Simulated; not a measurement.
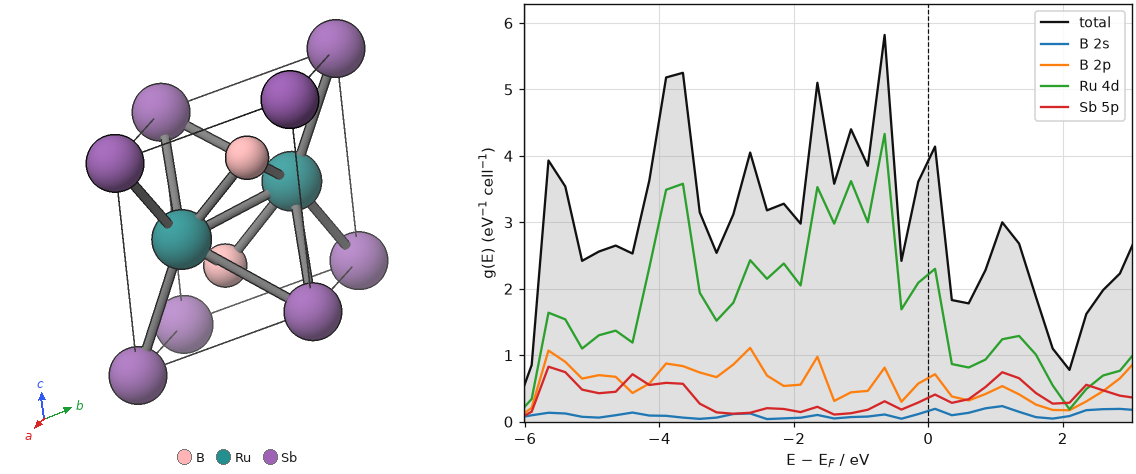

Density of states, beside the structure. Energies are counted from the Fermi level. The partial curves are projected on Löwdin-orthogonalised atomic shells.

System: B$_{2}$SbRu$_{2}$, space group P1, 5 atoms in the cell, a cell with substituted atoms; a = 3.86 Å, b = 3.86 Å, c = 5.22 Å, α = 68.34°, β = 68.28°, γ = 90.02°.

Method: DFT with PBE, PAW plane waves, no spin polarisation, 5×5×4 k mesh, Fermi-Dirac smearing of 0.1 eV.

**Metal or insulator, and how many states lie at the Fermi level?**

It is a metal. The density of states at the Fermi level is about 3.9 per eV and cell (mean within 0.25 eV), or 0.78 per atom.

**Which states dominate at the Fermi level?**

By projected weight, the states within 0.3 eV of the Fermi level are Ru 4d (60 %) and B 2p (15 %).

The structure was built from a prototype or by substitution, so it need not be a known phase. The atoms aren't at rest in this cell (largest force 0.7 eV/Å), so the relaxed material can differ.

Time and hardware: the run behind this (5 atoms in its input) needed 49 s (wall time) on 2 threads (processor not recorded). The program was a development build.
